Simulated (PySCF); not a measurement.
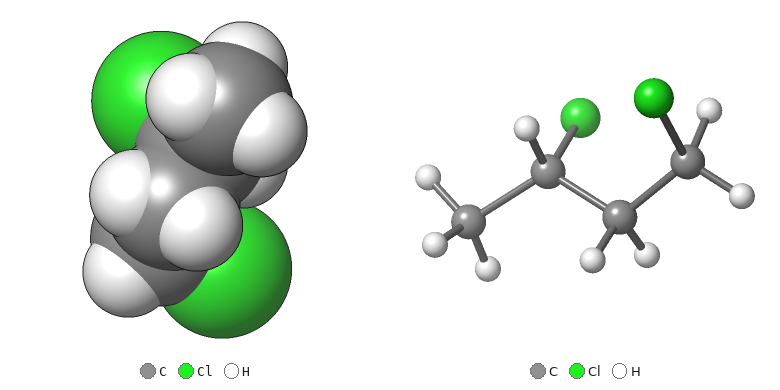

Two views of one molecule.

Geometry: a frame of a GFN2-xTB molecular-dynamics simulation, not a minimum.

What does the picture show?

It has 14 atoms: 4 carbon, 8 hydrogen and 2 chlorine (C4H8Cl2). As SMILES it reads `C[C@H](Cl)CCCl`. It has no ring. Among its groups: C–Cl bond. Coordination: 4 C tetrahedral.

Run time: the PBE0/pcSseg-1 NMR shielding run behind this (14 atoms in its input) took 43 s of wall time on one thread (processor not recorded).
